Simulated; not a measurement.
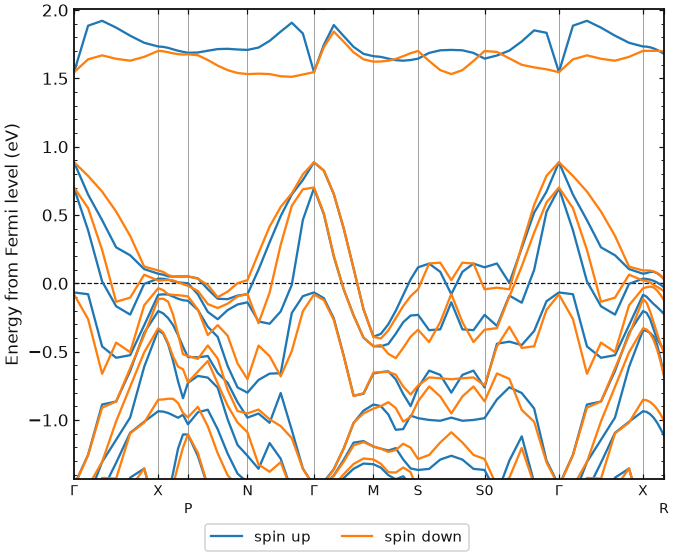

(Drawn from a calculation with the program.)

Band structure. Energies are counted from the Fermi level. The path runs straight from each named point to the next. The path has few k points, so lines between them are rough.

Input of the run:

```
crystal:
  lattice:
    - [0.0, 5.612514, 0.0]
    - [5.612514, 0.0, 0.0]
    - [2.806257, 2.806257, -5.613971]
  atoms:
    - { symbol: Hg, position: [0.5, 0.5, 0.0] }
    - { symbol: Hg, position: [0.25, 0.75, 0.5] }
    - { symbol: Se, position: [0.876, 0.3123, 0.7792] }
    - { symbol: Se, position: [0.6877, 0.6552, 0.2208] }
    - { symbol: Se, position: [0.3448, 0.9085, 0.7792] }
    - { symbol: Se, position: [0.0915, 0.124, 0.2208] }
    - { symbol: Ni, position: [0.75, 0.25, 0.5], spin: 2.0 }
  symmetry: { detect: false, time_reversal: true }
kpoints:
  mp_grid: { grid: [4, 4, 4], shift: [0, 0, 0] }
  band_path:
    path:
      - [0.0, 0.0, 0.0]
      - [0.5, -0.5, 0.0]
      - [0.5, -0.5, 0.25]
      - [0.0, -0.5, 0.0]
      - [0.0, 0.0, 0.0]
      - [0.0, 0.0, 0.5]
      - [0.0, -0.37506487, 0.31246756]
      - [0.0, -0.62493513, -0.31246756]
      - [0.0, 0.0, 0.0]
      - [0.5, -0.5, 0.0]
      - [0.37506487, -0.62493513, -0.12493513]
    npoints: 6
magnetization:
  spin_polarized: true
scf:
  occupations: { method: fermi_dirac }
  lower_state_search: "off"
  max_iter: 200
hamiltonian:
  pseudopotentials: { kind: paw }
  xc: pbe
  hubbard:
    projectors: all-electron-ortho-atomic
    sites: [{ species: Ni, l: d, u_eff: 5.64 }]
    double_counting: amf
basis:
  ecutwfc: 420
  fft_grid_basis: typed
output:
  forces: true
  stress: true
  eigenvalues: true
  bader: true
  populations: true
  elf: true
  write_potential: true
  volumetric_format: npy
  dos:
    e_range: [-12, 8]
    de: 0.05
    projected: { site_lists: { Hg: [Hg], Ni: [Ni], Se: [Se] } }
checkpoint:
  read: saved_state
```

**Metal, semiconductor or insulator?**

A metal: bands cross the Fermi level along this path.

**Which levels at Γ lie nearest to the Fermi level?**

At Γ the nearest levels lie 0.07 eV below and 0.69 eV above the Fermi level.

The structure was built from a prototype or by substitution, so it need not be a known phase. The atoms aren't at rest in this cell (largest force 0.9 eV/Å), so the relaxed material can differ. Some starting moments didn't survive the run. Spin-orbit coupling is left out, which matters for Hg.

Cost: the run behind this (7 atoms in its input) took 14 min (wall time) on one thread (processor not recorded). The program was a development build.
